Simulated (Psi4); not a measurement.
# C5H6 (pent-3-en-1-yne) at MP2/cc-pVDZ

Aim: the vertical singlet–triplet gap of C5H6 (pent-3-en-1-yne) at MP2/cc-pVDZ, from 2 runs. 

Program for the calculation: Psi4 1.11.

2 further runs of the same task are left out: 2 set aside as unsound or not needed.

## 1. The system as given

C5H6 has 11 atoms, charge 0, and is taken as a singlet. As SMILES, `C#C/C=C/C`. The shape is that of a PBE0-D4/def2-TZVP optimisation.

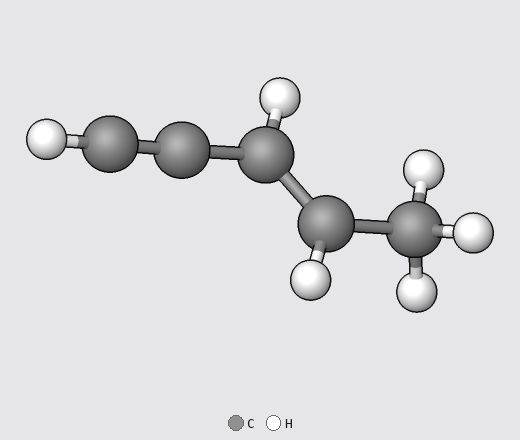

Viewed from a chosen angle; carbon grey, hydrogen white.

## 2. A single-point energy at MP2/cc-pVDZ

File run.py:

```python
import psi4

psi4.set_memory(1600000000)
psi4.set_num_threads(1)
psi4.set_output_file('psi4.out', False)

m = psi4.geometry("""
0 1
C     -1.516600     1.700600     2.003600
C     -0.739100     1.143700     1.272900
C      0.204200     0.511000     0.426200
C     -0.092900    -0.483100    -0.413900
C      0.889700    -1.151100    -1.304600
H     -2.210500     2.187700     2.646400
H      1.227200     0.877200     0.483800
H     -1.121000    -0.834000    -0.456000
H      1.889700    -0.729500    -1.189400
H      0.593600    -1.055200    -2.354300
H      0.941200    -2.224300    -1.094000
symmetry c1
no_reorient
no_com
""")

options = {'puream': True, 'e_convergence': 1e-09, 'd_convergence': 1e-08, 'scf_type': 'pk', 'num_frozen_docc': 5, 'mp2_type': 'conv'}
psi4.set_options(options)

E = psi4.energy("mp2/cc-pVDZ", molecule=m)
print(f'mp2/cc-pVDZ energy: {E:.10f} Eh')
```

Started as:

```console
python run.py
```

psi4.out:

```text
[...]
  Running in c1 symmetry.
[...]
  Nuclear repulsion =  138.745127842496515
[...]
  Multiplicity = 1
[...]
  Nalpha       = 18
  Nbeta        = 18
[...]
    Number of basis functions: 100
[...]
   @RHF iter   1:  -192.66083285790282   -9.59505e-01   3.72422e-03 DIIS/ADIIS
[...]
   @RHF iter  13:  -192.76412813004339   -9.49285e-12   6.91135e-09 DIIS
[...]
    Orbital Energies [Eh]
    ---------------------
    Doubly Occupied:
       1A    -11.255096     2A    -11.251520     3A    -11.238633
       4A    -11.237476     5A    -11.228468     6A     -1.103718
       7A     -1.024755     8A     -0.946880     9A     -0.799062
      10A     -0.719315    11A     -0.668424    12A     -0.608508
      13A     -0.577000    14A     -0.546364    15A     -0.515130
      16A     -0.452392    17A     -0.387416    18A     -0.328246
[...]
  @RHF Final Energy:  -192.76412813004339
   => Energetics <=
    Nuclear Repulsion Energy =            138.7451278424965153
    One-Electron Energy =                -533.2417046268335525
    Two-Electron Energy =                 201.7324486542936484
    Total Energy =                       -192.7641281300433889
[...]
 Multipole Moments:
 ------------------------------------------------------------------------------------
     Multipole            Electronic (a.u.)      Nuclear  (a.u.)        Total (a.u.)
 ------------------------------------------------------------------------------------
 L = 1.  Multiply by 2.5417464519 to convert [e a0] to [Debye]
 Dipole X            :         11.8700513          -11.7314198            0.1386315
 Dipole Y            :        -16.4453684           16.1543238           -0.2910446
 Dipole Z            :        -19.0954262           18.7870902           -0.3083360
 Magnitude           :                                                    0.4460905
[...]
	SCS-MP2 Total Energy (a.u.)        :  -193.41177460761457
	SOS-MP2 Total Energy (a.u.)        :  -193.35818134791043
	SCSN-MP2 Total Energy (a.u.)       :  -193.04710054128134
[...]
	SOS-PI-MP2 Total Energy (a.u.)     :  -193.45719021755494
[...]
	MP2 Total Energy (a.u.)            :  -193.41995225737838
[...]
```

On the terminal:

```text
mp2/cc-pVDZ energy: -193.4199522574 Eh
```

Wall time 9 s (1 thread of AMD EPYC 9R14 (Zen 4), shared host); peak memory 0.6 GiB.

## 3. The triplet

File c5h6_ase.py:

```python
import numpy as np
from ase.calculators.psi4 import Psi4
from ase import Atoms

atoms = Atoms(['C', 'C', 'C', 'C', 'C', 'H', 'H', 'H', 'H', 'H', 'H'], positions=[
    [-1.516600, 1.700600, 2.003600],
    [-0.739100, 1.143700, 1.272900],
    [0.204200, 0.511000, 0.426200],
    [-0.092900, -0.483100, -0.413900],
    [0.889700, -1.151100, -1.304600],
    [-2.210500, 2.187700, 2.646400],
    [1.227200, 0.877200, 0.483800],
    [-1.121000, -0.834000, -0.456000],
    [1.889700, -0.729500, -1.189400],
    [0.593600, -1.055200, -2.354300],
    [0.941200, -2.224300, -1.094000],
])
calc = Psi4(atoms=atoms, method='mp2', basis='cc-pVDZ', memory='1600MB', num_threads=1, charge=0, multiplicity=3, label='psi4-calc', reference='uhf')
calc.psi4.set_options({'puream': True, 'e_convergence': 1e-09, 'd_convergence': 1e-08, 'scf_type': 'pk', 'num_frozen_docc': 5, 'mp2_type': 'conv', 'maxiter': 200})
atoms.calc = calc

print(f'energy: {atoms.get_potential_energy():.6f} eV')
```

Started as:

```console
python c5h6_ase.py
```

psi4-calc.dat:

```text
[...]
  Running in c1 symmetry.
[...]
  Nuclear repulsion =  138.745127842496515
[...]
  Multiplicity = 3
[...]
  Nalpha       = 19
  Nbeta        = 17
[...]
    Number of basis functions: 100
[...]
   @UHF iter   1:  -192.51723409332979   -8.15907e-01   3.79943e-03 DIIS/ADIIS
[...]
   @UHF iter  20:  -192.65944562482991   -7.58860e-12   7.57201e-09 DIIS
[...]
   @S^2 Observed:                2.167534857E+00
[...]
    Orbital Energies [Eh]
    ---------------------
    Alpha Occupied:
       1A    -11.258796     2A    -11.241530     3A    -11.230549
       4A    -11.230212     5A    -11.228807     6A     -1.136783
       7A     -1.039090     8A     -0.963153     9A     -0.819045
      10A     -0.729002    11A     -0.675781    12A     -0.610195
      13A     -0.605571    14A     -0.545596    15A     -0.517183
      16A     -0.508273    17A     -0.417798    18A     -0.402511
      19A     -0.233246
    Alpha Virtual:
      20A      0.185407    21A      0.202182    22A      0.205364
      23A      0.218224    24A      0.256863    25A      0.262798
[...]
  @UHF Final Energy:  -192.65944562482991
   => Energetics <=
    Nuclear Repulsion Energy =            138.7451278424965153
    One-Electron Energy =                -533.1224772705818395
    Two-Electron Energy =                 201.7179038032554104
    Total Energy =                       -192.6594456248299139
  UHF NO Occupations:
  HONO-2 :   17  A 1.9487257
  HONO-1 :   18  A 1.0000000
[...]
 Multipole Moments:
 ------------------------------------------------------------------------------------
     Multipole            Electronic (a.u.)      Nuclear  (a.u.)        Total (a.u.)
 ------------------------------------------------------------------------------------
 L = 1.  Multiply by 2.5417464519 to convert [e a0] to [Debye]
 Dipole X            :         -2.3132441            2.4065960            0.0933519
 Dipole Y            :          3.1511152           -3.2732070           -0.1220918
 Dipole Z            :          3.5608340           -3.6999804           -0.1391463
 Magnitude           :                                                    0.2073227
[...]
	SCS-MP2 Total Energy (a.u.)        :  -193.24976977219123
	SOS-MP2 Total Energy (a.u.)        :  -193.20013402416478
	SCSN-MP2 Total Energy (a.u.)       :  -192.92152237440965
[...]
	SOS-PI-MP2 Total Energy (a.u.)     :  -193.29024875738727
[...]
	MP2 Total Energy (a.u.)            :  -193.25892653502171
[...]
```

Standard output:

```text
energy: -5258.843253 eV
```

It took 11 s on 1 thread of AMD EPYC 9R14 (Zen 4), shared host; peak memory 0.61 GiB.

## 4. Results

Level: MP2/cc-pVDZ, 5 core orbitals frozen.

```
                                                           quantity          value
                                              singlet: total energy  -193.41995 Eh
                       singlet: HOMO energy (Hartree–Fock orbitals)       -8.93 eV
                       singlet: LUMO energy (Hartree–Fock orbitals)        3.43 eV
                     singlet: HOMO–LUMO gap (Hartree–Fock orbitals)       12.36 eV
               singlet: correlation energy (5 core orbitals frozen)     -655.8 mEh
                                              triplet: total energy  -193.25893 Eh
triplet: HOMO energy (Hartree–Fock orbitals) (highest over α and β)       -6.35 eV
 triplet: LUMO energy (Hartree–Fock orbitals) (lowest over α and β)        0.92 eV
               triplet: correlation energy (5 core orbitals frozen)     -599.5 mEh
                         triplet: ⟨S²⟩ of the reference determinant          2.168
                   vertical energy of the triplet above the singlet       4.382 eV
```

At this shape the triplet lies 4.38 eV (101 kcal/mol) above the singlet. ⟨S²⟩ (triplet) is 2.17 where a pure triplet has 2.00: the reference is spin-contaminated.
